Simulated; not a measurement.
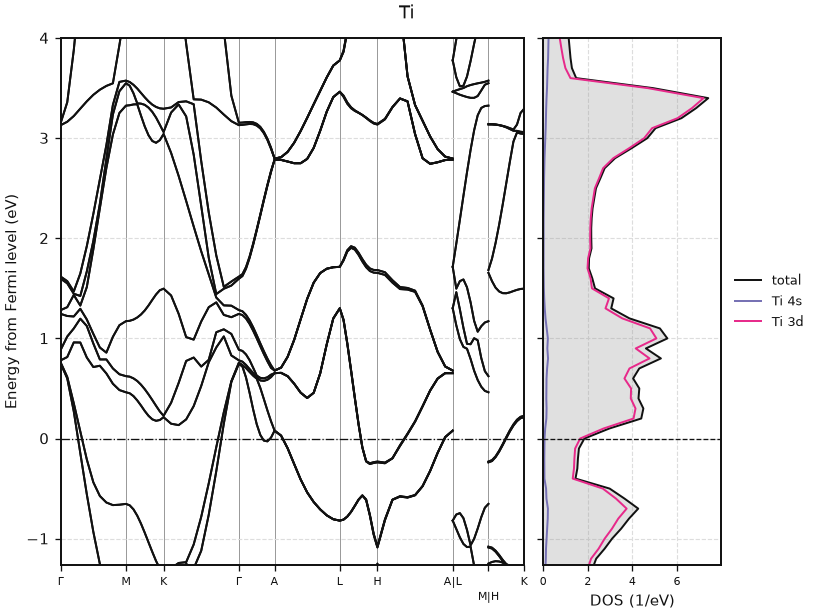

Band structure and density of states. Energies are counted from the Fermi level. The partial curves are projected on Löwdin-orthogonalised atomic shells.

Question: Which Bravais lattice do the labels of the path belong to?

Answer: A hexagonal (primitive) lattice: the path Γ–M–K–Γ–A–L–H–A|L–M|H–K runs through the special points of its Brillouin zone.

Structure: Ti, space group P6_3/mmc (No. 194), 2 atoms in the cell, hcp type.

Method: DFT PBE, spin-orbit coupling, plane waves, PAW, 16×16×10 k mesh.

Question: Is there a gap at the Fermi level?

Answer: A metal: 8 spinor bands cross the Fermi level along this path (the two partners of a degenerate pair count as two).

Question: Where is the tallest peak in the window, and which states make it?

Answer: The tallest peak in the window is at 3.4 eV; by projected weight it is Ti 3d almost alone.

A run of the calculation behind this (2 atoms in its input, 3 SCF iterations) took 2.6 min of wall time on 4 threads (processor not recorded). The program was a development build.
